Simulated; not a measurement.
# What SrHfO3 (model cell, started as cubic perovskite with Hf in the octahedra) distorts into, part 2 of 3

Wanted: the energy along a soft mode of SrHfO3 (model cell, started as cubic perovskite with Hf in the octahedra) and the structure at the end.

DFT PBEsol, scalar-relativistic, plane waves, PAW; PAW set soft_1.

So far, highest frequency on the path or at a solved wavevector (cm⁻¹): step 2 (the dispersion) 866. Also lowest frequency on the path (cm⁻¹): step 2 -176.

The structure was built from a prototype and need not be the compound's stable phase.

## 4. The mode frozen in, largest atomic shift 0.45 Å

The atoms are moved along the unstable eigenvector, the largest shift by 0.45 Å, with the cell fixed.

input.yaml reads:

```yaml
crystal:
  lattice:
    - [4.1062890954, 4.1062890954, 0.0]
    - [4.1062890954, 0.0, 4.1062890954]
    - [4.1062890954, 0.0, -4.1062890954]
  atoms:
    - { symbol: Sr, position: [0.0, 0.0, 0.0] }
    - { symbol: Sr, position: [0.0, 0.5, 0.5] }
    - { symbol: Hf, position: [0.5, 0.25, 0.75] }
    - { symbol: Hf, position: [0.5, 0.75, 0.25] }
    - { symbol: O, position: [0.4225095837, 0.0774904163, 0.0774904163] }
    - { symbol: O, position: [0.5774904163, 0.4225095837, 0.4225095837] }
    - { symbol: O, position: [0.0, 0.5387452082, -0.0387452082] }
    - { symbol: O, position: [0.0, -0.0387452082, 0.5387452082] }
    - { symbol: O, position: [0.5, -0.0387452082, 0.5387452082] }
    - { symbol: O, position: [0.5, 0.5387452082, -0.0387452082] }
kpoints:
  mp_grid: { grid: [6, 6, 6] }
hamiltonian:
  xc: pbesol
  pseudopotentials: { kind: paw, paw: { folder: soft_1 }, xc_functional: pbe }
scf:
  occupations: { method: gaussian, width: 0.02 }
output:
  forces: true
  stress: true
  eigenvalues: true
```

The run is started by

```bash
dft run input.yaml --threads 4 --pin off --max-ram 16384MiB --backend cpu --events-out ev --progress --plain --runs-dir out
```

Numbers of over 12 decimals in the logs are rounded to 6 here.

What it wrote:

```text
[...]
Crystal: 10 atoms, lattice volume = 138.477 Å³
Basis set: ecut = 420 eV, 2733 PW (Γ), exchange–correlation on 80×80×80 points (8 copies of the dense FFT grid, shifted against one another)
Bands: 65, of which v1, the nominal top of the filled ones, is band 54 counted from 1 (53 counted from 0)
Symmetry: 8 space group operations
[...]
k-points: 46 of 216
[...]
k-point 0: bands = [... 50 lower, 9.8690, 9.9014, 9.9634, 9.9938, 14.0093, 14.1847, 14.2434, 14.9554, ... 5 higher]
  k-point 1: bands = [... 50 lower, 9.7171, 9.8380, 9.8781, 9.9209, 14.2971, 14.4626, 14.5084, 15.3434, ... 5 higher]
  k-point 2: bands = [... 50 lower, 9.4938, 9.7445, 9.8108, 9.8175, 14.9899, 15.0799, 15.1634, 16.1245, ... 5 higher]
  k-point 45: bands = [... 50 lower, 9.3827, 9.3838, 9.6008, 9.8747, 15.0096, 15.6918, 16.0925, 16.3305, ... 5 higher]
[key lines of the parts left out:]
SCF converged after 11 iterations
Free energy (F): -41565.912825 eV
Fermi energy:    12.036144 eV
P = ⅓ Tr σ = -3.3985 GPa (-33.985 kbar)
```

Run time: 9.6 s. Hardware: 4 threads of Arm Neoverse V1, shared host; peak memory 0.7 GiB; 37 s of CPU time.

This step gave:

- pressure: -3.399 GPa
- gap on the k-mesh: 3.946 eV
- energy from the undistorted cell: -35.16 meV/atom

The energy, extrapolated to zero smearing, is -35.16 meV/atom against the undistorted cell.

The run ends at a pressure of -3.40 GPa, with forces up to 0.36 eV/Å.

## 5. Energy along the mode, all amplitudes (two of the runs are shown above)

An imaginary frequency means negative curvature, so the energy should fall and then rise again as anharmonic terms take over.

Numbers from this step:

```yaml
depth_at_the_lowest_point_sampled: 35.16 meV/atom
largest_atomic_shift_at_that_point: 0.45 Å
```

Table of energy from the parent by largest atomic shift:

```tsv
largest atomic shift (Å)	energy from the parent (meV/atom)
0.000	0
0.040	-0.579
0.080	-2.29
0.140	-6.74
0.220	-15.3
0.320	-27.1
0.450	-35.2
0.600	-14.1
```

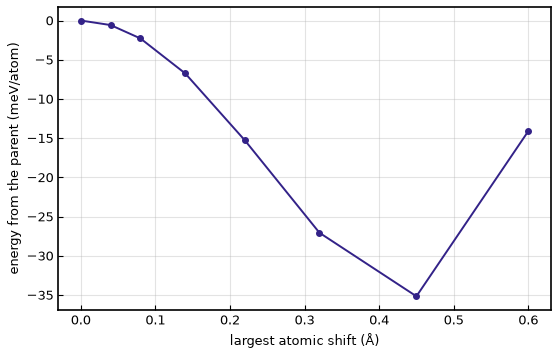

Energy from the parent against largest atomic shift.

Displacement at unit largest shift by atom:

```tsv
atom	x (Å)	y (Å)	z (Å)	size
Sr1	0.000	0.000	0.000	0.000
Sr2	0.000	0.000	0.000	0.000
Hf3	0.000	0.000	0.000	0.000
Hf4	0.000	0.000	0.000	0.000
O5	0.707	-0.707	0.000	1.000
O6	-0.707	0.707	0.000	1.000
O7	0.000	0.000	0.707	0.707
O8	0.000	0.000	-0.707	0.707
O9	0.000	0.000	-0.707	0.707
O10	0.000	0.000	0.707	0.707
```

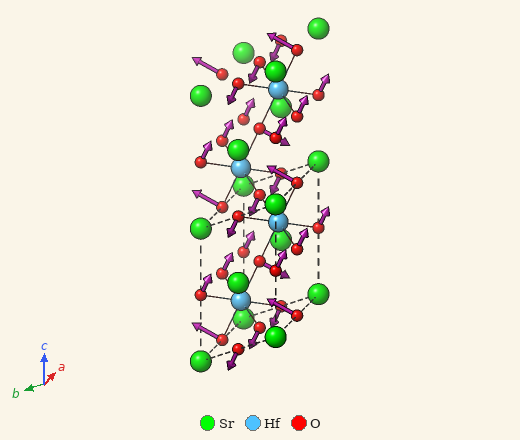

Displacement at unit largest shift as arrows, the longest 1.000 Å. 1×1×2 cells are drawn. Some periodic images of atoms are drawn too.

The lowest of the steps tried is at 0.45 Å, 35.2 meV/atom below the parent; the bottom of the well need not coincide with a step.

## 6. Relaxing from the distorted cell

Starting from the lowest point found, all atoms and the cell are let go, so that strain and other modes of the same symmetry can join in.

input.yaml: that of step 4 with these lines changed.

```diff
@@ -22,3 +22,3 @@
 scf:
-  occupations: { method: gaussian, width: 0.02 }
+  occupations: { method: fixed }
 output:
@@ -27 +27,6 @@
   eigenvalues: true
+relax:
+  adjacent_minimum: "off"
+  f_tol: 0.002
+  max_steps: 120
+  cell: { stress_tol: 0.03 }
```

What it wrote:

```text
[...]
Crystal: 10 atoms, lattice volume = 138.477 Å³
Basis set: ecut = 420 eV, 2733 PW (Γ), exchange–correlation on 80×80×80 points (8 copies of the dense FFT grid, shifted against one another)
Bands: 65, of which v1, the nominal top of the filled ones, is band 54 counted from 1 (53 counted from 0)
Symmetry: 8 space group operations
[...]
k-points: 46 of 216
[...]
SCF iter   1: F=—  HF=-41568.332083 eV  |F-HF|=—  |Δ(HF+E_count)|=         —  Δρ=9.23e-2  dr2=9.41e0  ethr=3.10e-3  ⟨swp⟩=5.2  Hψ=10291  notcnv=0  defer=356
[...]
SCF iter  11: F=-41565.912825 eV  HF=-41565.912825 eV  |F-HF|=7.46e-9  |Δ(HF+E_count)|=   2.23e-8  Δρ=3.02e-6  dr2=1.16e-8  ethr=9.26e-11  ⟨swp⟩=17.2  Hψ=18448  notcnv=0
SCF 1 converged in 11 iterations: F = -41565.912825 eV  dr2 = 1.16e-8
[...]
relax step   1: F+E_penalty+E_count = -41565.91282482 eV  Δ(F+E_penalty+E_count) = +0.000e0 eV  max|allowed force component| = 2.518e-1 eV/Å  Δτ_max = 0.0000 Å  P = -3.399 GPa  Ω = 138.477 Å³  (11 SCF iters, dr2 threshold 1.00e-7 eV, accepted)
Crystal: 10 atoms, lattice volume = 133.697 Å³
Basis set: ecut = 420 eV, 2669 PW (Γ), exchange–correlation on 80×80×80 points (8 copies of the dense FFT grid, shifted against one another)
[...]
iter 1 solved again at ethr=1.29e-4 eV; its pass at ethr=3.10e-3 eV (dr2=1.40e-1 eV) is discarded
[...]
SCF iter   8: F=-41565.958968 eV  HF=-41565.958968 eV  |F-HF|=1.41e-7  |Δ(HF+E_count)|=   2.40e-7  Δρ=1.42e-5  dr2=2.28e-7  ethr=9.26e-10  ⟨swp⟩=14.5  Hψ=19240  notcnv=0
SCF 2 converged in 8 iterations: F = -41565.958968 eV  dr2 = 2.28e-7
relax step   2: F+E_penalty+E_count = -41565.95896772 eV  Δ(F+E_penalty+E_count) = -4.614e-2 eV  max|allowed force component| = 2.654e-1 eV/Å  Δτ_max = 0.1045 Å  P = +2.242 GPa  Ω = 133.697 Å³  energy of the carried Pulay correction = +1.140e-2 eV  (8 SCF iters, dr2 threshold 1.00e-6 eV, accepted)
Crystal: 10 atoms, lattice volume = 134.757 Å³
Basis set: ecut = 420 eV, 2685 PW (Γ), exchange–correlation on 80×80×80 points (8 copies of the dense FFT grid, shifted against one another)
[...]
SCF iter   7: F=-41565.988444 eV  HF=-41565.988444 eV  |F-HF|=5.02e-8  |Δ(HF+E_count)|=   3.42e-7  Δρ=1.12e-5  dr2=1.32e-7  ethr=9.26e-10  ⟨swp⟩=14.2  Hψ=18172  notcnv=0
SCF 3 converged in 7 iterations: F = -41565.988444 eV  dr2 = 1.32e-7
relax step   3: F+E_penalty+E_count = -41565.98844379 eV  Δ(F+E_penalty+E_count) = -2.948e-2 eV  max|allowed force component| = 8.356e-2 eV/Å  Δτ_max = 0.0589 Å  P = +0.711 GPa  Ω = 134.757 Å³  energy of the carried Pulay correction = +8.836e-3 eV  (7 SCF iters, dr2 threshold 1.00e-6 eV, accepted)
[...]
relax step   4: F+E_penalty+E_count = -41565.99233074 eV  Δ(F+E_penalty+E_count) = -3.887e-3 eV  max|allowed force component| = 2.188e-2 eV/Å  Δτ_max = 0.0136 Å  P = +0.056 GPa  Ω = 135.280 Å³  energy of the carried Pulay correction = +7.578e-3 eV  (5 SCF iters, dr2 threshold 1.00e-6 eV, accepted)
[...]
relax step   5: F+E_penalty+E_count = -41565.99259278 eV  Δ(F+E_penalty+E_count) = -2.620e-4 eV  max|allowed force component| = 1.235e-2 eV/Å  Δτ_max = 0.0081 Å  P = +0.072 GPa  Ω = 135.169 Å³  energy of the carried Pulay correction = +7.844e-3 eV  (6 SCF iters, dr2 threshold 1.02e-7 eV, rejected (line search))
[...]
relax step   6: F+E_penalty+E_count = -41565.99283404 eV  Δ(F+E_penalty+E_count) = -5.033e-4 eV  max|allowed force component| = 2.347e-3 eV/Å  Δτ_max = 0.0060 Å  P = -0.015 GPa  Ω = 135.263 Å³  energy of the carried Pulay correction = +7.620e-3 eV  (10 SCF iters, accepted)
[...]
relax step   7: F+E_penalty+E_count = -41565.99287347 eV  Δ(F+E_penalty+E_count) = -3.943e-5 eV  max|allowed force component| = 5.730e-5 eV/Å  Δτ_max = 0.0001 Å  P = -0.000 GPa  Ω = 135.251 Å³  energy of the carried Pulay correction = +7.649e-3 eV  (4 SCF iters, dr2 threshold 1.60e-8 eV, accepted)
[...]
relax step   8: F+E_penalty+E_count = -41565.98598750 eV  Δ(F+E_penalty+E_count) = +6.886e-3 eV  max|allowed force component| = 1.984e-4 eV/Å  Δτ_max = 0.0000 Å  P = -0.093 GPa  Ω = 135.251 Å³  stress off target by 1.16e-1 GPa  SCF on the basis re-selected at this cell (its energy is not comparable with the rows above)  (7 SCF iters)
[...]
relax step   9: F+E_penalty+E_count = -41565.98620066 eV  Δ(F+E_penalty+E_count) = -2.132e-4 eV  max|allowed force component| = 7.794e-5 eV/Å  Δτ_max = 0.0005 Å  P = +0.001 GPa  Ω = 135.173 Å³  energy of the carried Pulay correction = +1.889e-4 eV  (4 SCF iters, dr2 threshold 3.35e-8 eV, accepted)
[...]
SCF iter   1: F=—  HF=-41565.986011 eV  |F-HF|=—  |Δ(HF+E_count)|=         —  Δρ=6.86e-6  dr2=3.30e-8  ethr=1.05e-6  ⟨swp⟩=4.0  Hψ=18723  notcnv=0  defer=413
eigensolver tolerance schedule: the retry pair's looser diagonalisation over-reported the residual by 34417.86 of it (diagonalisation noise at an unbounded share of the residual, at the tolerance the schedule requests for it); recorded, not acted on — ethr = c·dr2/N_el stays at c = 1.0e-1
[...]
SCF iter   2: F=—  HF=-41565.986012 eV  |F-HF|=—  |Δ(HF+E_count)|=   1.52e-6  Δρ=4.37e-6  dr2=2.14e-8  ethr=3.05e-11  ⟨swp⟩=4.0  Hψ=9472  notcnv=0  defer=406
[...]
SCF iter   6: F=-41565.986012 eV  HF=-41565.986012 eV  |F-HF|=5.09e-11  |Δ(HF+E_count)|=  7.28e-12  Δρ=1.20e-7  dr2=1.43e-11  ethr=1.00e-12  ⟨swp⟩=17.0  Hψ=19170  notcnv=0
SCF 10 converged in 6 iterations: F = -41565.986012 eV  dr2 = 1.43e-11
relax step  10: F+E_penalty+E_count = -41565.98601242 eV  Δ(F+E_penalty+E_count) = +1.882e-4 eV  max|allowed force component| = 8.090e-5 eV/Å  Δτ_max = 0.0000 Å  P = +0.000 GPa  Ω = 135.173 Å³  stress off target by 1.64e-3 GPa  SCF on the basis re-selected at this cell (its energy is not comparable with the rows above)  (6 SCF iters)
[...]
SCF converged after 6 iterations
Free energy (F): -41565.986012 eV
[...]
Internal energy: -41565.986012 eV  (E = F + TS)
E sigma→0 (E₀):  -41565.986012 eV
Fermi energy:    10.329222 eV
[...]
--- Forces (eV/Å), atoms counted from 1 ---
  atom   1  Sr     0.00007234    -0.00007234     0.00000000
  atom   2  Sr    -0.00007234     0.00007234     0.00000000
  atom   3  Hf     0.00000000     0.00000000     0.00000000
  atom   4  Hf     0.00000000     0.00000000     0.00000000
  atom   5  O      0.00002420    -0.00002420     0.00000000
  atom   6  O     -0.00002420     0.00002420    -0.00000000
  atom   7  O      0.00000000     0.00000000     0.00008090
  atom   8  O      0.00000000     0.00000000    -0.00008090
  atom   9  O      0.00000000     0.00000000    -0.00008090
  atom  10  O      0.00000000     0.00000000     0.00008090
  max |Σ_I F_I| component: 4.34e-19 eV/Å
--- Stress (GPa, compression-positive) ---
        0.000712       0.000928       0.000000
        0.000928       0.000712       0.000000
        0.000000       0.000000      -0.001016
  P = ⅓ Tr σ = 0.0001 GPa (0.001 kbar)
--- Band table (eV; the first three rows and the last of 46) ---
  k-point 0: bands = [... 50 lower, 10.1432, 10.1691, 10.2731, 10.3292, 14.3311, 14.5991, 14.7106, 15.4491, ... 7 higher]
  k-point 1: bands = [... 50 lower, 10.0532, 10.1323, 10.1750, 10.1969, 14.6169, 14.8848, 14.9668, 15.8189, ... 7 higher]
  k-point 2: bands = [... 50 lower, 9.8430, 9.9848, 10.1280, 10.1617, 15.3179, 15.5227, 15.6011, 16.5354, ... 7 higher]
  k-point 45: bands = [... 50 lower, 9.7112, 9.7146, 9.9422, 10.1871, 15.4280, 16.0605, 16.4074, 16.7157, ... 7 higher]
--- Relaxed structure (8 steps of the walk, 7 accepted, 2 SCFs on fresh bases) ---
  F+E_penalty+E_count = -41565.98601242 eV   max|allowed force component| = 8.090e-5 eV/Å   (the final SCF, on the basis selected at the relaxed cell)
  cell:  # Å, volume = 135.1725 Å³
    - [4.078946, 4.078946, 0.0]
    - [4.085163, -0.0062173, 4.049866]
    - [4.085163, -0.0062173, -4.049866]
  atoms:
    - { symbol: Sr, position: [0.010348, -0.010348, -0.010348] }
    - { symbol: Sr, position: [-0.010348, 0.510348, 0.510348] }
    - { symbol: Hf, position: [0.500000, 0.250000, 0.750000] }
    - { symbol: Hf, position: [0.500000, 0.750000, 0.250000] }
    - { symbol: O, position: [0.419140, 0.080860, 0.080860] }
    - { symbol: O, position: [0.580860, 0.419140, 0.419140] }
    - { symbol: O, position: [1.0842021724855044e-19, 0.544299, -0.044299] }
    - { symbol: O, position: [1.0842021724855044e-19, -0.044299, 0.544299] }
    - { symbol: O, position: [0.5, -0.044299, 0.544299] }
    - { symbol: O, position: [0.5, 0.544299, -0.044299] }
```

Elapsed: 85 s, on 4 threads; peak memory 0.72 GiB.

Relaxation path:

```tsv
step	energy less that of the first step (eV)	largest force component (eV/Å)	pressure (GPa)	volume (Å³)
1	0.0000	0.2518	-3.40	138.48
2	-0.0461	0.2654	2.24	133.70
3	-0.0756	0.0836	0.71	134.76
4	-0.0795	0.0219	0.06	135.28
5	-0.0798	0.0123	0.07	135.17
6	-0.0800	0.0023	-0.01	135.26
7	-0.0800	0.0001	0.00	135.25
8*	-0.0732	0.0002	-0.09	135.25
9	-0.0734	0.0001	0.00	135.17
10*	-0.0732	0.0001	0.00	135.17
```

Relaxation steps marked * repeat the geometry before them on a plane-wave basis chosen anew for their cell, so energy and pressure can jump there. Relaxation step 5 was tried and not accepted.

The run keeps the 8 symmetry operations that it works with, so distortions that break them were not tested.

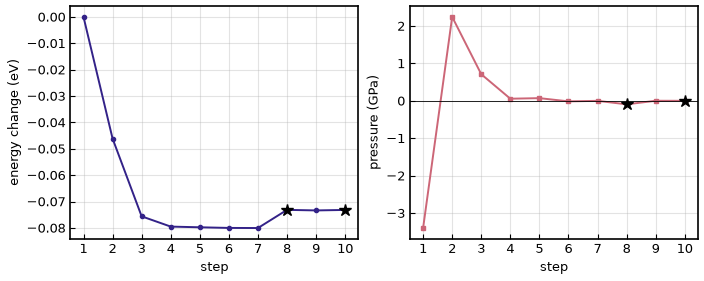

Energy and pressure along the relaxation. Stars mark steps on a basis chosen anew.

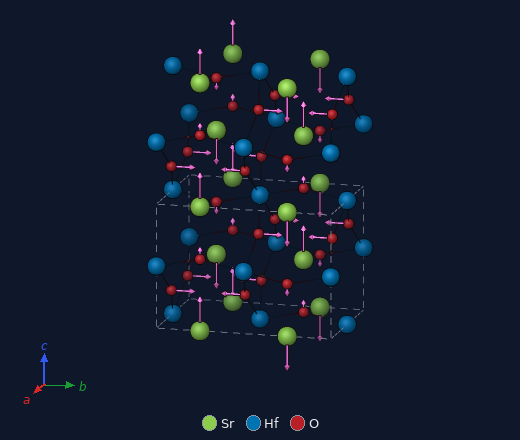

Displacements in the relaxation, exaggerated, measured against the changing cell; the longest in the cell stands for 0.06 Å. 1×1×2 conventional cells are drawn. Some periodic images of atoms are drawn too.

```tsv
conventional cell, symmetrised	before	after	change
a (Å)	5.807	5.769	-0.7 %
b (Å)	8.213	8.100	-1.4 %
c (Å)	5.807	5.786	-0.4 %
volume (Å³/atom)	13.85	13.52	-2.4 %
```

The atoms that moved most (Å, as changes of fractional coordinates times the final cell):

```tsv
atom	dx	dy	dz	length
Sr1	-0.042	0.042	0.000	0.060
Sr2	0.042	-0.042	0.000	0.060
O8	0.000	0.000	-0.045	0.045
O7	0.000	0.000	0.045	0.045
O10	0.000	0.000	0.045	0.045
O9	0.000	0.000	-0.045	0.045
O6	-0.014	0.014	0.000	0.019
O5	0.014	-0.014	0.000	0.019
```

The relaxed structure:

```cif
data_structure
_symmetry_space_group_name_H-M 'P 1'
_symmetry_Int_Tables_number 1
_cell_length_a 5.7685
_cell_length_b 5.7524
_cell_length_c 5.7524
_cell_angle_alpha 89.503
_cell_angle_beta 59.907
_cell_angle_gamma 59.907
_cell_volume 135.17
loop_
_atom_site_label
_atom_site_type_symbol
_atom_site_fract_x
_atom_site_fract_y
_atom_site_fract_z
_atom_site_occupancy
Sr1 Sr 0.01035 0.98965 0.98965 1
Sr2 Sr 0.98965 0.51035 0.51035 1
Hf3 Hf 0.50000 0.25000 0.75000 1
Hf4 Hf 0.50000 0.75000 0.25000 1
O5 O 0.41914 0.08086 0.08086 1
O6 O 0.58086 0.41914 0.41914 1
O7 O 0.00000 0.54430 0.95570 1
O8 O 0.00000 0.95570 0.54430 1
O9 O 0.50000 0.95570 0.54430 1
O10 O 0.50000 0.54430 0.95570 1
```

This step gave:

| Property | Result |
| --- | --- |
| pressure | 1.36e-4 GPa |
| gap on the k-mesh | 4.002 eV |
| volume per atom | 13.52 Å³ |

The distorted start has space group Imma; the relaxation ends in Imma.

## 7. The new phase in its own primitive cell

The relaxed structure is symmetrised, reduced to its primitive cell and relaxed tightly, as its phonons need.

input.yaml, the sections that differ from step 6:

```yaml
crystal:
  lattice:
    - [-2.8842504546, 4.0498658935, 2.8930430454]
    - [2.8842504546, -4.0498658935, 2.8930430454]
    - [2.8842504546, 4.0498658935, -2.8930430454]
  atoms:
    - { symbol: Sr, position: [0.7396517962, 0.9896517962, 0.75] }
    - { symbol: Sr, position: [0.2603482038, 0.0103482038, 0.25] }
    - { symbol: Hf, position: [0.5, 0.5, 0.0] }
    - { symbol: Hf, position: [0.0, 0.5, 0.5] }
    - { symbol: O, position: [0.8308599861, 0.5808599861, 0.25] }
    - { symbol: O, position: [0.1691400139, 0.4191400139, 0.75] }
    - { symbol: O, position: [0.7057006066, 0.0, 0.2057006066] }
    - { symbol: O, position: [0.2942993934, 0.0, 0.7942993934] }
    - { symbol: O, position: [0.2942993934, 0.5, 0.2942993934] }
    - { symbol: O, position: [0.7057006066, 0.5, 0.7057006066] }
relax:
  adjacent_minimum: "off"
  f_tol: 0.001
  max_steps: 60
  cell: { stress_tol: 0.01 }
# kpoints, hamiltonian, scf, output: as in step 6
```

What it wrote:

```text
[...]
Crystal: 10 atoms, lattice volume = 135.173 Å³
Basis set: ecut = 420 eV, 2669 PW (Γ), exchange–correlation on 80×80×80 points (8 copies of the dense FFT grid, shifted against one another)
Bands: 65, of which v1, the nominal top of the filled ones, is band 54 counted from 1 (53 counted from 0)
Symmetry: 8 space group operations
[...]
k-points: 46 of 216
[...]
- { symbol: Hf, position: [0.5, 0.5, 0.0] }
    - { symbol: Hf, position: [0.0, 0.5, 0.5] }
    - { symbol: O, position: [0.8308599861, 0.5808599861, 0.250000] }
    - { symbol: O, position: [0.169140, 0.4191400139, 0.75] }
    - { symbol: O, position: [0.7057006066, 0.0, 0.205701] }
    - { symbol: O, position: [0.2942993934, 0.0, 0.7942993934] }
    - { symbol: O, position: [0.2942993934, 0.5, 0.2942993934] }
    - { symbol: O, position: [0.7057006066, 0.5, 0.7057006066] }
[key lines of the parts left out:]
SCF converged after 8 iterations
Free energy (F): -41565.986012 eV
Fermi energy:    10.329221 eV
P = ⅓ Tr σ = 0.0001 GPa (0.001 kbar)
```

It took 20 s on 4 threads; peak memory 0.7 GiB; 79 s of CPU time.

Little changed from the start: no atom moved by 0.005 Å and no cell edge by 0.1 %.

Numbers from this step:

```
pressure           : 1.31e-4 GPa
direct gap on mesh : 4.002 eV
```

The largest force component left is 0.10 meV/Å and the pressure is 0.000 GPa, within the tolerances set. The cell now holds 13.52 Å³/atom.

(Part 2 of 3 ends here.)

[Logs are printed without paths, hosts, clocks, repeated set-up lines and the standing remarks that a program may print on its own settings, such as how far it seeks lower states.]

[Hosts, paths, dates, database ids (printed as entryN), source tags and the programs' standing remarks are cut or masked in the printed files.]
